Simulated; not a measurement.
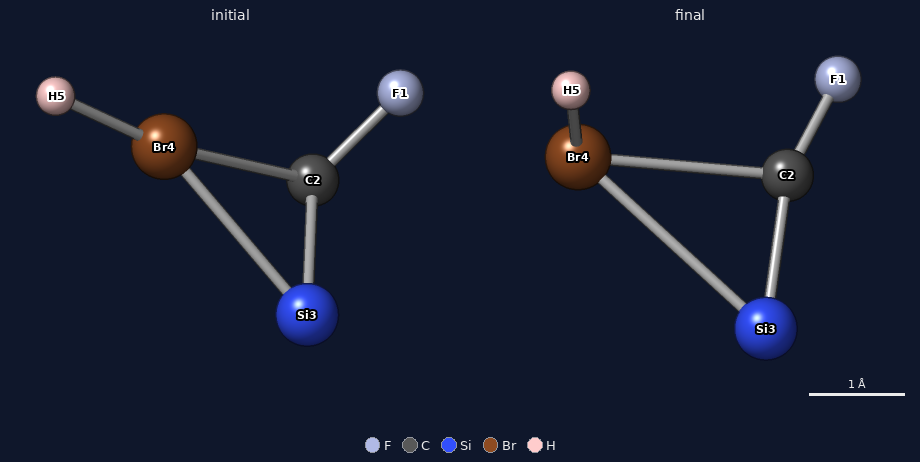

The structure of CHBrFSi (charge +1) before (left) and after (right) a relaxation, at one scale.

Style: ball-and-stick. Shown at a tilt.



Theory: RKS PBE-D4/def2-SVP.

The input:
```yaml
crystal:
  periodic: [false, false, false]
  atoms:
    - {symbol: F, position_ang: [0.340079, 0.006977, 1.484940]}
    - {symbol: C, position_ang: [0.266835, 0.278549, 0.211596]}
    - {symbol: Si, position_ang: [0.728895, -1.080628, -1.068858]}
    - {symbol: Br, position_ang: [-1.495773, -0.551992, -0.638350]}
    - {symbol: H, position_ang: [-2.898962, -0.952471, -1.026651]}
basis:
  gaussian: {orbitals: def2-SVP}
total_charge: 1
hamiltonian: {xc: pbe, dispersion: d4}
relax: {f_tol: 0.03, max_steps: 250}
```

Launched with:
```bash
dft run in.yaml --threads 2 --pin off --events-out ev --progress --plain --max-ram 4352MiB
```

Question: Describe what moved and what it gained.

Answer: After 17 accepted moves (19 points after the start) the energy has fallen by 52.6 kcal/mol. The largest force component goes from 3.6 to 0.018 eV/Å. The line search rejected the trial steps at points 10, 18 of the run, counted from 0. Br4 moves most after the best rigid fit: 0.67 Å. Largest moves by element: Br 0.67 Å, H 0.59 Å, C 0.58 Å, F 0.29 Å, Si 0.15 Å. Near-neighbour distances that change, for instance: Si3–Br4 2.327 → 2.698 Å, C2–Si3 1.924 → 1.781 Å, C2–Br4 2.126 → 2.247 Å, Br4–H5 1.510 → 1.472 Å. Bond angles that change, for instance: C2–Br4–H5 167.7° → 104.2°, F1–C2–Si3 119.3° → 161.9°, Si3–Br4–H5 141.3° → 104.6°. Among other motions, torsion angles change about Si3–Br4 by about 85°.

A run of the calculation behind this (5 atoms in its input) took 31 s (wall time) on 2 threads of Intel Xeon Platinum 8259CL. The host was shared, and the program was a development build.
